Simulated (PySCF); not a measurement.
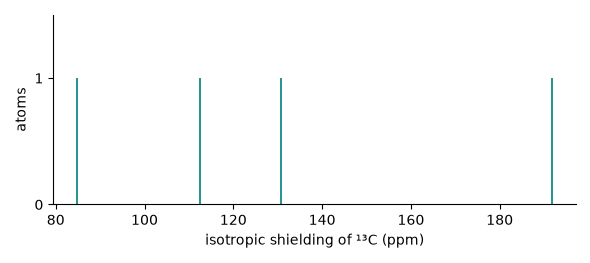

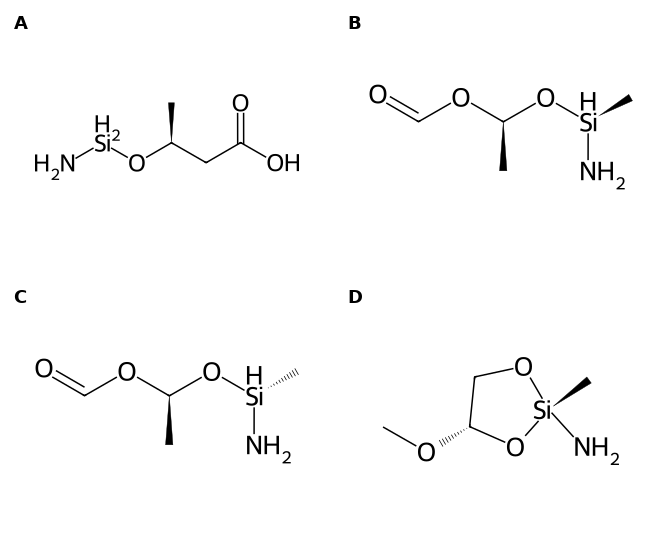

The sticks are computed shieldings of one of the molecules, for one fixed geometry (GFN2-xTB) with near-equal lines merged to their mean. Low shielding means a high chemical shift. Method: GIAO PBE0/pcSseg-1 NMR shielding, non-relativistic, gas phase (PySCF 2.14.0).

### Match the spectrum to a structure.

D, `CO[C@@H]1CO[Si@](C)(N)O1`. Its 4 C atoms give lines at 84.8, 112.4, 130.7, 191.8 ppm.

The geometry is semi-empirical. Around Si such bond lengths and angles can be off by a tenth of an ångström or more and by several degrees, and values that hang on the shape move with them.

Time and hardware: 4 timed runs behind this (PBE0/pcSseg-1 NMR shielding; inputs of 20 atoms) took 47 to 60 s of wall time each, on one thread of Arm Neoverse V1. The hosts were shared with other jobs.
